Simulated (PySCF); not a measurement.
# Run report: As₂, single-point calculation

System: As₂, multiplicity 3.
Method: CCSD(T)/cc-pVDZ, UHF (PySCF 2.14.0).

The geometry is that of the parent species in another charge or spin state. The geometry comes from this level: GFN2-xTB.

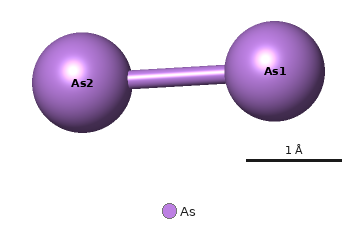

*The input geometry (ball-and-stick view, seen at a tilt; atoms are numbered from 1 in the order of the input).*

Bond lengths as drawn: As–As 2.09 Å.

The input (run.py)
```python
from pyscf import gto, scf, cc

system = gto.M(
    atom='''
As     0.000000     0.000000     0.000000
As     0.000000     0.000000     3.957030
''',
    charge=0,
    max_memory=40,
    spin=2,
    basis='cc-pvdz',
    verbose=3,
    unit='bohr',
)

myscf = scf.UHF(system)
myscf.direct_scf_tol = 1e-08
myscf.conv_tol = 1e-08
myscf.max_cycle = 60
myscf.kernel()

mycc = cc.CCSD(myscf, frozen=18)
mycc.kernel()
e_t = mycc.ccsd_t()
energy = mycc.e_tot + e_t
print(f'total energy: {energy:.8f} hartree')
```

Command:
```bash
OMP_NUM_THREADS=1 python run.py
```

What the program printed
```
WARN: HOMO -0.0751109419317464 >= LUMO -0.27978741110086

converged SCF energy = -4468.25005652147  <S^2> = 2.0337925  2S+1 = 3.0224444
E(UCCSD) = -4468.48259291559  E_corr = -0.2325363941243406
UCCSD(T) correction = -0.0123279013837988
total energy: -4468.49492082 hartree
```

Key numbers

| quantity | value |
| --- | --- |
| outcome | converged |
| total energy | −4468.494921 hartree |
| SCF energy | −4468.250057 hartree |
| correlation energy | −0.244864 hartree |
| (T) correction | −0.012328 hartree |
| basis functions | 54 |
| T1 diagnostic | 0.010 |
| ⟨S²⟩ | 2.034 |
| hardware | 1 thread of Arm Neoverse V1, 24 GiB of memory available, shared host |
| wall time | 27 s |
| peak memory | 0.18 GiB |
